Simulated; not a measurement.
# Alloy of Ga2O3 and Al2O3 (40 of 64 Ga sites exchanged), 160 atoms

How does this alloy cell relax, and what gap do PBEsol and HSE06 give?

All numbers are computed with an electronic-structure code (PAW, plane waves).

## 1. Starting point

160 atoms (24 Ga, 40 Al, 96 O); a = 11.989 Å, b = 11.871 Å, c = 11.403 Å, α = 90.00°, β = 103.93°, γ = 90.00°. All atoms were shaken off their sites by about 0.02 Å along each axis; atoms next to an added one may be pushed further to make room.

Plan of the steps: (2) PBEsol cell relaxation at the single k point (½, ½, ½), on 1 × NVIDIA GB200 with 8 threads of Arm Neoverse-V2; (3) HSE06 single point at the Γ point alone, on 1 × NVIDIA GB200 with 8 threads of Arm Neoverse-V2.

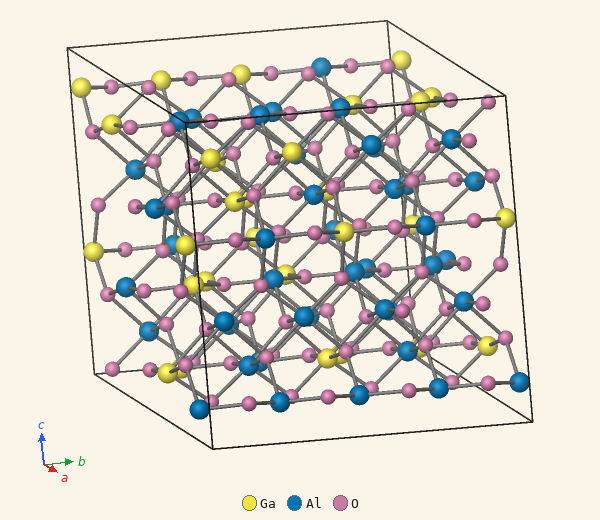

The starting cell, seen slightly off an axis (gallium yellow, aluminium blue, oxygen pink). Atoms on faces are repeated.

## 2. PBEsol relaxation of the cell and the positions

The input, in.yaml:

```yaml
crystal:
  lattice:
    - [11.989201, 0.000000, -0.018204]
    - [0.000000, 11.871332, 0.000000]
    - [-2.728931, 0.000000, 11.072091]
  atoms:
    - { symbol: Ga, position: [0.410984, 0.127364, 0.101271] }
    - { symbol: Ga, position: [0.406102, 0.371708, 0.600614] }
    - { symbol: Ga, position: [0.408836, 0.626784, 0.103499] }
    - { symbol: Ga, position: [0.412370, 0.625970, 0.604887] }
    - { symbol: Ga, position: [0.407479, 0.873286, 0.101971] }
    - { symbol: Ga, position: [0.155738, 0.376884, 0.655368] }
    - { symbol: Ga, position: [0.090796, 0.997945, 0.396291] }
    - { symbol: Ga, position: [0.088843, 0.002431, 0.898438] }
    - { symbol: Ga, position: [0.090377, 0.251426, 0.899993] }
    - { symbol: Ga, position: [0.090688, 0.503637, 0.398808] }
    - { symbol: Ga, position: [0.091080, 0.500428, 0.897598] }
    - { symbol: Ga, position: [0.911074, 0.999475, 0.604401] }
    - { symbol: Ga, position: [0.909934, 0.495483, 0.603910] }
    - { symbol: Ga, position: [0.658475, 0.998675, 0.154635] }
    - { symbol: Ga, position: [0.658228, 0.251055, 0.659189] }
    - { symbol: Ga, position: [0.659254, 0.497962, 0.158409] }
    - { symbol: Ga, position: [0.340952, 0.999810, 0.843650] }
    - { symbol: Ga, position: [0.342220, 0.249364, 0.342262] }
    - { symbol: Ga, position: [0.340525, 0.501171, 0.341765] }
    - { symbol: Ga, position: [0.344110, 0.750781, 0.841891] }
    - { symbol: Ga, position: [0.593369, 0.125410, 0.399245] }
    - { symbol: Ga, position: [0.591254, 0.876257, 0.898376] }
    - { symbol: Ga, position: [0.838133, 0.124943, 0.842701] }
    - { symbol: Ga, position: [0.844286, 0.377042, 0.843232] }
    - { symbol: Al, position: [0.409710, 0.123699, 0.600506] }
    - { symbol: Al, position: [0.409866, 0.373577, 0.100990] }
    - { symbol: Al, position: [0.410601, 0.874663, 0.601290] }
    - { symbol: Al, position: [0.159269, 0.124924, 0.157362] }
    - { symbol: Al, position: [0.157818, 0.125230, 0.652823] }
    - { symbol: Al, position: [0.160275, 0.374881, 0.157208] }
    - { symbol: Al, position: [0.159175, 0.626447, 0.161863] }
    - { symbol: Al, position: [0.159769, 0.626640, 0.658701] }
    - { symbol: Al, position: [0.157329, 0.875616, 0.158802] }
    - { symbol: Al, position: [0.154576, 0.874328, 0.658003] }
    - { symbol: Al, position: [0.091381, 0.248613, 0.396815] }
    - { symbol: Al, position: [0.091136, 0.750475, 0.400452] }
    - { symbol: Al, position: [0.093626, 0.750666, 0.898914] }
    - { symbol: Al, position: [0.914088, 0.999700, 0.101831] }
    - { symbol: Al, position: [0.910716, 0.252171, 0.102280] }
    - { symbol: Al, position: [0.909601, 0.249093, 0.604107] }
    - { symbol: Al, position: [0.908543, 0.501086, 0.102947] }
    - { symbol: Al, position: [0.908830, 0.749210, 0.103144] }
    - { symbol: Al, position: [0.910397, 0.749842, 0.602587] }
    - { symbol: Al, position: [0.658334, 0.001243, 0.658659] }
    - { symbol: Al, position: [0.658070, 0.252019, 0.156131] }
    - { symbol: Al, position: [0.657336, 0.498488, 0.659420] }
    - { symbol: Al, position: [0.657977, 0.749143, 0.159091] }
    - { symbol: Al, position: [0.657473, 0.750402, 0.656339] }
    - { symbol: Al, position: [0.341006, 0.002107, 0.345012] }
    - { symbol: Al, position: [0.340091, 0.250254, 0.840502] }
    - { symbol: Al, position: [0.343201, 0.501639, 0.841165] }
    - { symbol: Al, position: [0.341452, 0.751415, 0.339828] }
    - { symbol: Al, position: [0.587899, 0.124051, 0.898763] }
    - { symbol: Al, position: [0.591219, 0.374768, 0.394794] }
    - { symbol: Al, position: [0.589171, 0.375853, 0.897772] }
    - { symbol: Al, position: [0.591857, 0.627571, 0.396802] }
    - { symbol: Al, position: [0.593102, 0.626102, 0.899652] }
    - { symbol: Al, position: [0.590664, 0.872720, 0.396393] }
    - { symbol: Al, position: [0.842219, 0.123241, 0.344947] }
    - { symbol: Al, position: [0.841252, 0.373167, 0.338564] }
    - { symbol: Al, position: [0.842323, 0.625024, 0.340580] }
    - { symbol: Al, position: [0.839999, 0.626573, 0.843528] }
    - { symbol: Al, position: [0.841815, 0.872704, 0.343560] }
    - { symbol: Al, position: [0.840283, 0.876451, 0.840563] }
    - { symbol: O, position: [0.337365, 0.127387, 0.445596] }
    - { symbol: O, position: [0.337465, 0.124918, 0.945955] }
    - { symbol: O, position: [0.337351, 0.374204, 0.448247] }
    - { symbol: O, position: [0.335435, 0.376515, 0.948538] }
    - { symbol: O, position: [0.339629, 0.625842, 0.447555] }
    - { symbol: O, position: [0.334103, 0.625586, 0.945243] }
    - { symbol: O, position: [0.339120, 0.874789, 0.445719] }
    - { symbol: O, position: [0.335095, 0.873548, 0.947373] }
    - { symbol: O, position: [0.323594, 0.123965, 0.216836] }
    - { symbol: O, position: [0.327818, 0.126139, 0.717411] }
    - { symbol: O, position: [0.330271, 0.376280, 0.214699] }
    - { symbol: O, position: [0.324438, 0.375381, 0.718979] }
    - { symbol: O, position: [0.327996, 0.624700, 0.218011] }
    - { symbol: O, position: [0.326482, 0.629072, 0.715190] }
    - { symbol: O, position: [0.325611, 0.878570, 0.217562] }
    - { symbol: O, position: [0.322081, 0.874615, 0.715741] }
    - { symbol: O, position: [0.007673, 0.124744, 0.373015] }
    - { symbol: O, position: [0.005445, 0.124776, 0.871023] }
    - { symbol: O, position: [0.003824, 0.375380, 0.372034] }
    - { symbol: O, position: [0.005255, 0.373045, 0.876141] }
    - { symbol: O, position: [0.001205, 0.623696, 0.371909] }
    - { symbol: O, position: [0.004173, 0.624263, 0.870534] }
    - { symbol: O, position: [0.001970, 0.875735, 0.373240] }
    - { symbol: O, position: [0.001481, 0.874946, 0.872665] }
    - { symbol: O, position: [0.164225, 0.000094, 0.053068] }
    - { symbol: O, position: [0.160480, 0.999839, 0.555210] }
    - { symbol: O, position: [0.164322, 0.252396, 0.054178] }
    - { symbol: O, position: [0.162878, 0.248533, 0.553404] }
    - { symbol: O, position: [0.164076, 0.501018, 0.054949] }
    - { symbol: O, position: [0.162953, 0.499618, 0.557409] }
    - { symbol: O, position: [0.162576, 0.748450, 0.052910] }
    - { symbol: O, position: [0.158583, 0.748270, 0.555787] }
    - { symbol: O, position: [0.838462, 0.997517, 0.446766] }
    - { symbol: O, position: [0.837842, 0.001450, 0.943296] }
    - { symbol: O, position: [0.836999, 0.249040, 0.443277] }
    - { symbol: O, position: [0.835901, 0.251681, 0.943512] }
    - { symbol: O, position: [0.836639, 0.500375, 0.444628] }
    - { symbol: O, position: [0.840499, 0.499654, 0.949121] }
    - { symbol: O, position: [0.836148, 0.751729, 0.443187] }
    - { symbol: O, position: [0.838781, 0.751418, 0.943158] }
    - { symbol: O, position: [0.177117, 0.000210, 0.284733] }
    - { symbol: O, position: [0.171244, 0.997730, 0.782032] }
    - { symbol: O, position: [0.172092, 0.251924, 0.282106] }
    - { symbol: O, position: [0.171581, 0.249231, 0.782381] }
    - { symbol: O, position: [0.172699, 0.499938, 0.281397] }
    - { symbol: O, position: [0.173525, 0.499624, 0.782277] }
    - { symbol: O, position: [0.172248, 0.752576, 0.282175] }
    - { symbol: O, position: [0.172883, 0.751146, 0.779437] }
    - { symbol: O, position: [0.827062, 0.997645, 0.217646] }
    - { symbol: O, position: [0.824587, 0.999109, 0.714017] }
    - { symbol: O, position: [0.825763, 0.250896, 0.219584] }
    - { symbol: O, position: [0.828585, 0.252192, 0.716530] }
    - { symbol: O, position: [0.829292, 0.498403, 0.217645] }
    - { symbol: O, position: [0.824056, 0.501911, 0.719212] }
    - { symbol: O, position: [0.822902, 0.748895, 0.215333] }
    - { symbol: O, position: [0.826144, 0.748320, 0.717666] }
    - { symbol: O, position: [0.496808, 0.001119, 0.127492] }
    - { symbol: O, position: [0.496524, 0.997507, 0.627899] }
    - { symbol: O, position: [0.497373, 0.253220, 0.126733] }
    - { symbol: O, position: [0.492961, 0.247158, 0.625810] }
    - { symbol: O, position: [0.495329, 0.499398, 0.129516] }
    - { symbol: O, position: [0.494405, 0.499874, 0.626995] }
    - { symbol: O, position: [0.494043, 0.750680, 0.129645] }
    - { symbol: O, position: [0.496842, 0.751215, 0.626416] }
    - { symbol: O, position: [0.505353, 0.999941, 0.371456] }
    - { symbol: O, position: [0.504233, 0.999814, 0.872702] }
    - { symbol: O, position: [0.503090, 0.249592, 0.370135] }
    - { symbol: O, position: [0.505086, 0.251161, 0.870716] }
    - { symbol: O, position: [0.506937, 0.501080, 0.373361] }
    - { symbol: O, position: [0.504618, 0.498309, 0.872787] }
    - { symbol: O, position: [0.501741, 0.752461, 0.371481] }
    - { symbol: O, position: [0.506142, 0.749173, 0.874272] }
    - { symbol: O, position: [0.661502, 0.125995, 0.056555] }
    - { symbol: O, position: [0.660868, 0.123923, 0.554953] }
    - { symbol: O, position: [0.665080, 0.373683, 0.053117] }
    - { symbol: O, position: [0.666874, 0.375351, 0.557110] }
    - { symbol: O, position: [0.660012, 0.625577, 0.054918] }
    - { symbol: O, position: [0.662004, 0.629589, 0.554746] }
    - { symbol: O, position: [0.662815, 0.877389, 0.053829] }
    - { symbol: O, position: [0.664408, 0.873092, 0.557342] }
    - { symbol: O, position: [0.670916, 0.125690, 0.280874] }
    - { symbol: O, position: [0.673823, 0.123672, 0.783990] }
    - { symbol: O, position: [0.672193, 0.374345, 0.283540] }
    - { symbol: O, position: [0.675458, 0.375958, 0.787018] }
    - { symbol: O, position: [0.675556, 0.623514, 0.279412] }
    - { symbol: O, position: [0.670920, 0.623983, 0.783101] }
    - { symbol: O, position: [0.670790, 0.875489, 0.281027] }
    - { symbol: O, position: [0.672322, 0.875324, 0.782077] }
    - { symbol: O, position: [0.995114, 0.126321, 0.127828] }
    - { symbol: O, position: [0.995491, 0.126458, 0.629304] }
    - { symbol: O, position: [0.994489, 0.373726, 0.127753] }
    - { symbol: O, position: [0.996511, 0.373734, 0.631160] }
    - { symbol: O, position: [0.994722, 0.626498, 0.125956] }
    - { symbol: O, position: [0.994442, 0.624629, 0.627303] }
    - { symbol: O, position: [0.994720, 0.873870, 0.127957] }
    - { symbol: O, position: [0.995258, 0.872429, 0.627015] }
kpoints:
  mp_grid: { grid: [1, 1, 1], shift: [0.5, 0.5, 0.5] }
hamiltonian:
  xc: pbesol
scf:
  occupations: { method: fermi_dirac, width: 0.01 }
relax:
  f_tol: 0.03
  max_steps: 80
  escape_saddle: false
  adjacent_minimum: "off"
  cell: { fix: [alpha, beta, gamma] }
output:
  forces: true
  eigenvalues: true
  populations: true
```

Command:

```console
dft run in.yaml --threads 8 --pin off --max-ram 118750MiB --runs-dir r --events-out ev --progress --plain --backend cuda --devices 0, --max-vram 170GiB
```

From the report of the run (the log itself wasn't saved):

```csv
item,value
plane waves,30737
k points,1
bands,664
electrons,1008
SCF iterations of the last step,6
free energy (eV),-164835.6885
E at zero smearing (eV),-164835.6885
Fermi energy (eV),9.526
largest force (eV/Å),0.009 on atom 51
pressure (GPa),-0.02
```

Run time: 7.3 s. Hardware: 1 × NVIDIA GB200 with 8 threads of Arm Neoverse-V2, shared host; peak host memory 2.2 GiB.

The walk (solves on a freshly chosen basis count as rows, and their energies jump a little):

```csv
accepted step,energy change (eV),largest force component (eV/Å),SCF cycles,pressure (GPa)
1,0.000,2.393,9,1.03
2,-2.952,1.315,7,-0.04
3,-4.175,0.112,7,0.36
4,-4.171,0.079,7,0.00
5,-4.173,0.008,6,-0.01
6,-4.164,0.008,6,-0.02
```

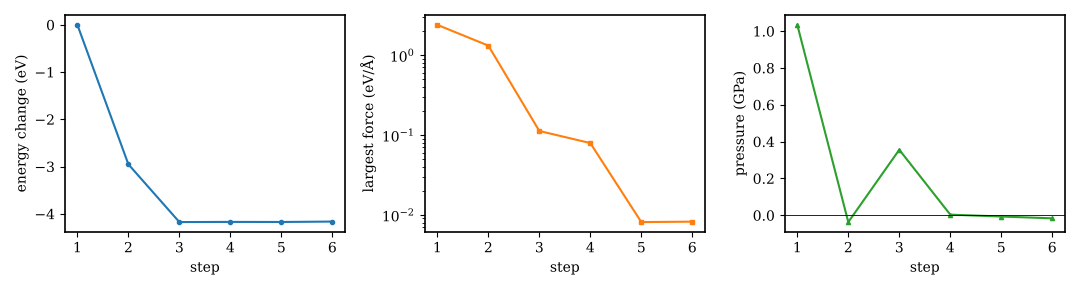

Energy, largest force component and pressure along the relaxation.

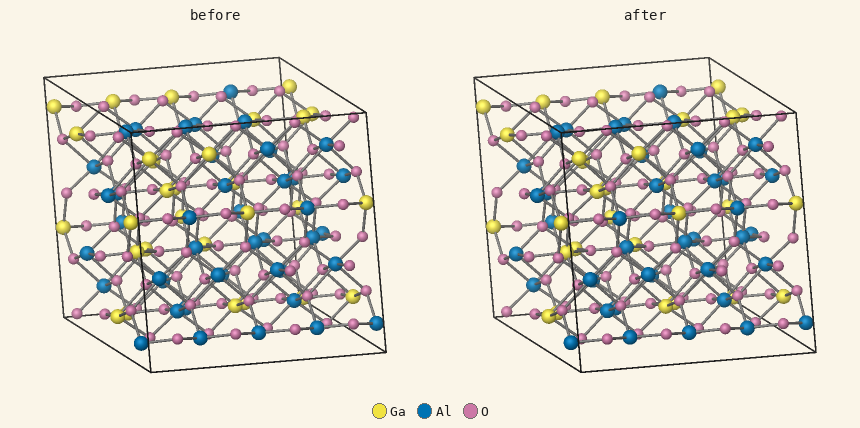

The cell before and after the relaxation.

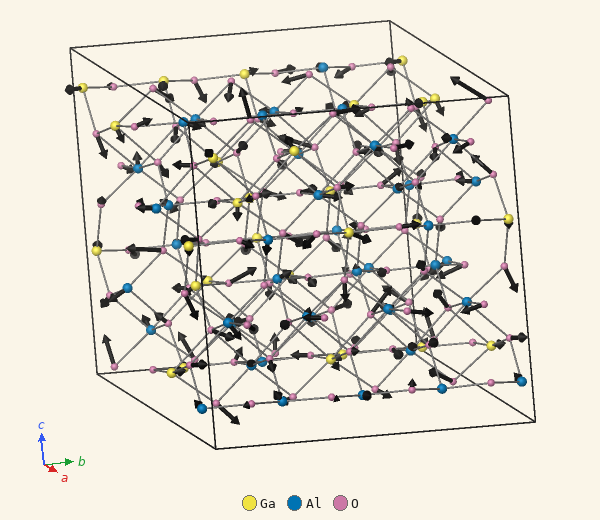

The relaxed cell; black arrows show the larger shifts of the atoms, drawn 14 times longer.

|  | before | after | change |
| --- | --- | --- | --- |
| a (Å) | 11.989 | 12.002 | +0.11 % |
| b (Å) | 11.871 | 11.853 | -0.15 % |
| c (Å) | 11.403 | 11.393 | -0.09 % |
| volume (Å³/atom) | 9.845 | 9.832 | -0.14 % |

Bond lengths by pair after relaxation (within a distance cut, which drops stretched bonds):

| pair | count | mean (Å) | spread (Å) | least | most |
| --- | --- | --- | --- | --- | --- |
| Al–O | 204 | 1.878 | 0.088 | 1.757 | 2.042 |
| Ga–O | 116 | 1.920 | 0.091 | 1.824 | 2.123 |

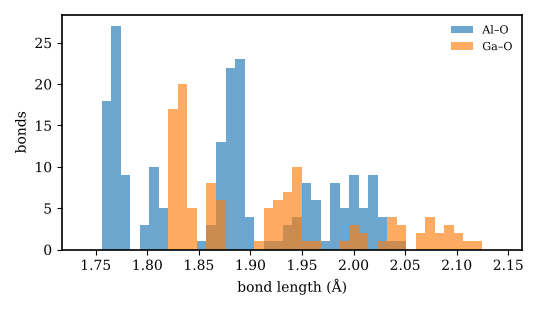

Spread of the bond lengths.

Spacing of the frontier levels at the single k point (½, ½, ½): 4.72 eV (7.168 to 11.883 eV).

[end of part 1 of 2]
